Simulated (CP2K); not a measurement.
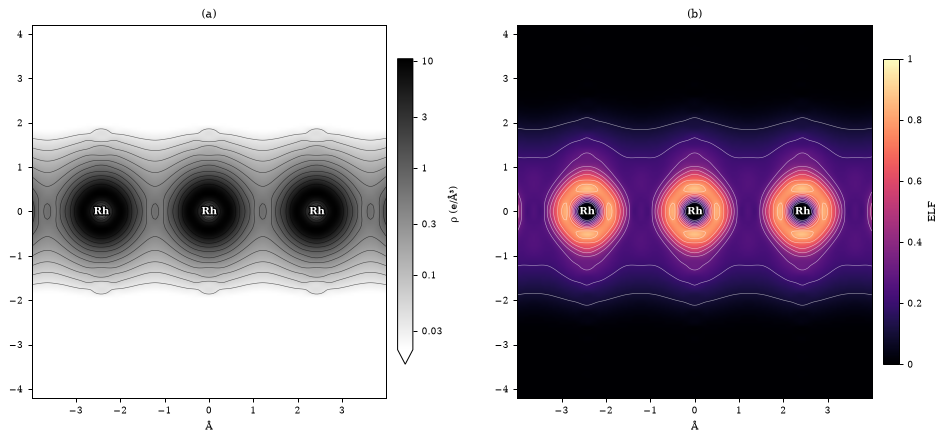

Figure. Rh. (a) valence charge density (pseudo); (b) electron localisation function on the (100) plane of the calculation cell, a cut from vacuum to vacuum.

Computed with CP2K 2026.2, Kohn-Sham DFT of a periodic cell, PBE, GTH-PBE with UZH-TZVP basis.

What does the map show?

Answer. Atoms in the plane: Rh.
Rh–Rh (2.43 Å): the density is about 0.71 e/Å³ at the midpoint; the ELF is about 0.25 at the midpoint; no shared electron pair shows on this line.
The density dies away to nearly zero in the vacuum.
The features right at Rh lie inside the core regions, where the map follows smoothed inner orbitals and isn't to be read closely.

Timing: the CP2K run behind this needed 20 s on 2 threads of Arm Neoverse V2. The command was `OMP_NUM_THREADS=2 cp2k.psmp -i rh_workfunction.inp -o rh_workfunction.out`. The host was shared with other jobs, which can slow a run.
